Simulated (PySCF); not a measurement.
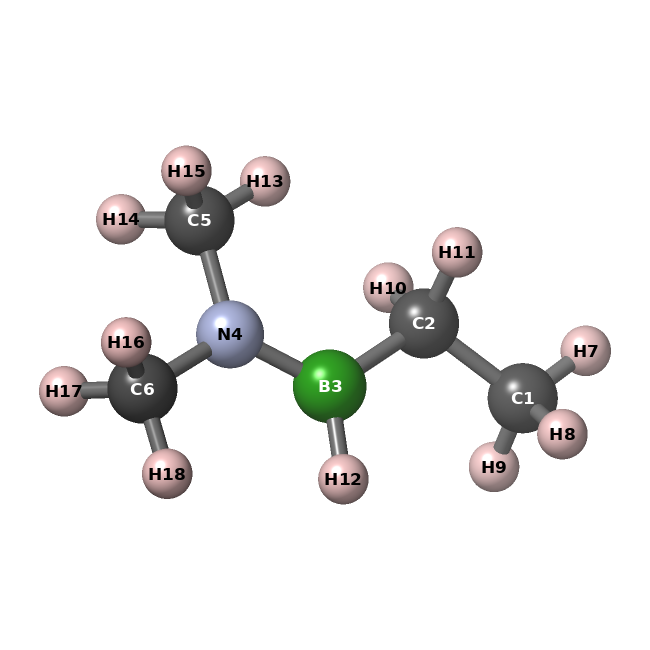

The computed structure is the end point of a GFN2-xTB optimisation. No frequency run is at hand to confirm it as a minimum. Level of theory: B3LYP/pcJ-1 indirect spin-spin coupling, non-relativistic, gas phase (PySCF 2.14.0). Isotopes: 11B, 13C, 1H, 15N.

Give the spin–spin coupling constants of these pairs, with the number of bonds between them: C2/B3, B3/C6, B3/H11, B3/C5, N4/H14, N4/H15, N4/H16, N4/H12, C1/N4, B3/H14, N4/H10.

```json
{"pair": "C2, B3", "bonds apart": "1", "J (Hz)": "57.6"}
{"pair": "B3, C6", "bonds apart": "2", "J (Hz)": "3.5"}
{"pair": "B3, H11", "bonds apart": "2", "J (Hz)": "−5.3"}
{"pair": "B3, C5", "bonds apart": "2", "J (Hz)": "2.6"}
{"pair": "N4, H14", "bonds apart": "2", "J (Hz)": "0.9"}
{"pair": "N4, H15", "bonds apart": "2", "J (Hz)": "1.0"}
{"pair": "N4, H16", "bonds apart": "2", "J (Hz)": "0.8"}
{"pair": "N4, H12", "bonds apart": "2", "J (Hz)": "−3.6"}
{"pair": "C1, N4", "bonds apart": "3", "J (Hz)": "−2.2"}
{"pair": "B3, H14", "bonds apart": "3", "J (Hz)": "2.4"}
{"pair": "N4, H10", "bonds apart": "3", "J (Hz)": "−1.1"}
```

The geometry is semi-empirical. Around B such bond lengths and angles can be off by a tenth of an ångström or more and by several degrees, and values that hang on the shape move with them.

Time and hardware: the B3LYP/pcJ-1 indirect spin-spin coupling run behind this (18 atoms in its input) took 62 s of wall time on one thread of Intel Xeon Platinum 8488C, with a peak memory of 1.1 GiB. The host was shared with other jobs, which can slow a run.
